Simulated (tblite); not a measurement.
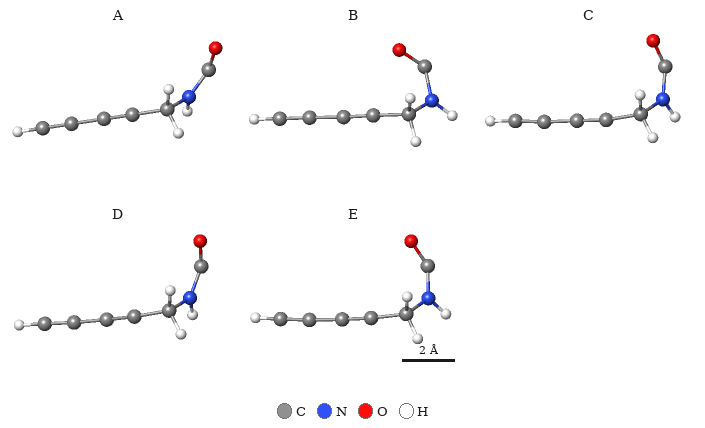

5 geometries from one relaxation of C₆H₄NO (multiplicity 2), in shuffled order. A ball-and-stick model, seen at a tilt.

All numbers below come from GFN2-xTB geometry optimisation, gas phase (tblite 0.8.0). 

Q: Order the frames from highest to lowest energy.

A: B, E, C, D, A. They are steps 0, 42, 51, 71, 102, at +85.7 kJ/mol, +9.01 kJ/mol, +6.21 kJ/mol, +2.22 kJ/mol relative to the last. The atom that moves furthest after the best rigid fit is the O atom (2.12 Å). Largest moves by element: O 2.12 Å, H 1.35 Å, C 0.83 Å, N 0.38 Å. Near-neighbour distances that change, for instance: C–N 1.442 → 1.303 Å, C–O 1.264 → 1.200 Å, C–C 1.404 → 1.357 Å, C–C 1.473 → 1.434 Å. Among the angles between lasting bonds that change: N–C–O 119.2° → 135.0°, C–N–C 117.7° → 125.2°, C–C–H 105.6° → 110.5°. Groups turn about C–N by about 70°. The energy falls by 85.7 kJ/mol in 102 geometry steps. Cost: 0.43 s on 1 thread of Arm Neoverse V2, on a shared host.
